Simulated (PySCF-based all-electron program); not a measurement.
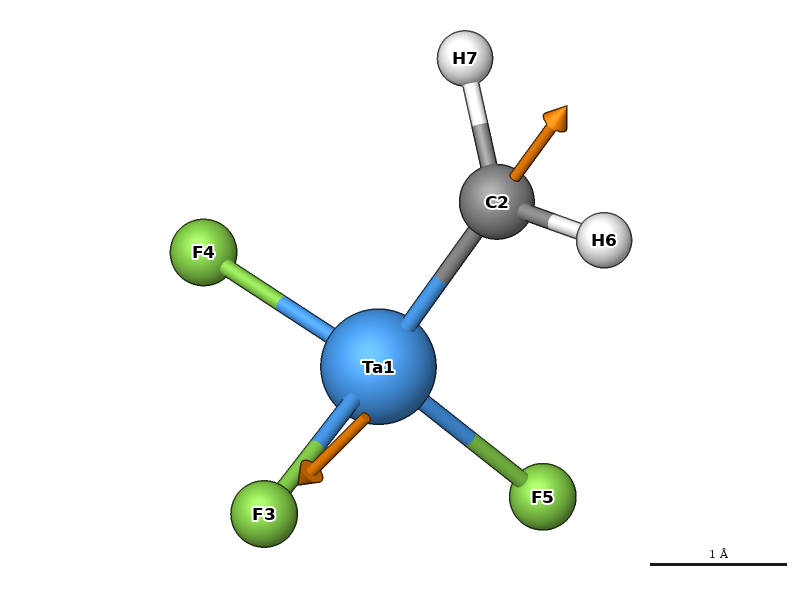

Arrows show the forces on the atoms, 0.1 Å of arrow for 1 eV/Å; forces under a tenth of the largest aren't drawn. The species is neutral and a spin singlet. Level of theory: PBE, all-electron, scalar-relativistic (Koelling-Harmon), large uncontracted Gaussian sets (PySCF-based all-electron program).

### On which atom is the force largest, and how large is it?

On Ta1: 8.63 eV/Å.

### Which bond do the forces act along most?

Ta1–C2, now 1.728 Å: the forces push its atoms apart, so a first step downhill lengthens it.

List the force components in the frame of the picture (x right, y up, z towards the viewer), in eV/Å.

```json
{"atom": "Ta1", "Fx": "−5.13", "Fy": "−5.11", "Fz": "−4.70"}
{"atom": "C2", "Fx": "3.95", "Fy": "5.40", "Fz": "3.82"}
{"atom": "F3", "Fx": "0.07", "Fy": "−0.47", "Fz": "0.58"}
{"atom": "F4", "Fx": "0.18", "Fy": "0.21", "Fz": "0.08"}
{"atom": "F5", "Fx": "0.61", "Fy": "−0.44", "Fz": "−0.10"}
{"atom": "H6", "Fx": "0.02", "Fy": "0.41", "Fz": "0.02"}
{"atom": "H7", "Fx": "0.31", "Fy": "0.01", "Fz": "0.30"}
```
